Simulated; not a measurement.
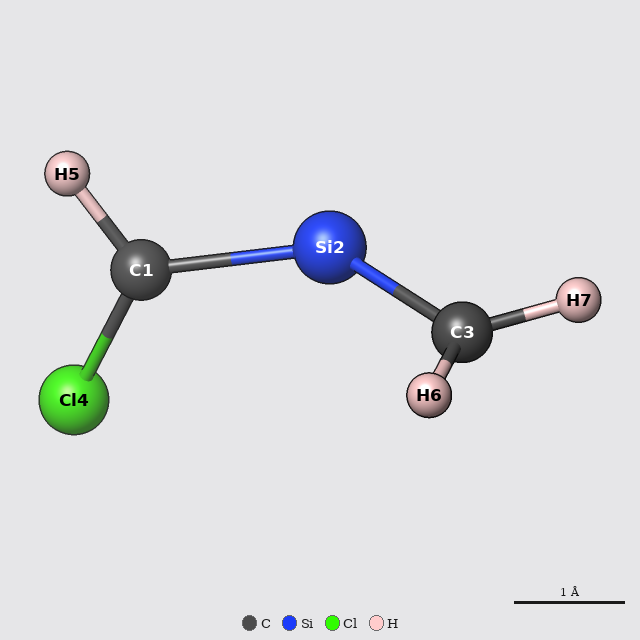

Atoms carry their numbers in the input. Computed geometry: PBE-D4/def2-SVP optimisation. No frequency run is at hand to confirm it as a minimum.

Question: Describe the coordination of atom 2.

Answer: Si2 has 2 neighbours (C1 at 1.77, C3 at 1.73 Å); the arrangement is bent.

Question: What is the dihedral angle Cl4–C1–Si2–C3?

Answer: 77° in size, that is gauche.

The calculation behind this (7 atoms in its input) needed 21 s on 2 threads of AMD EPYC 7B13. The host was shared, so the time is rough. The program was a development build.
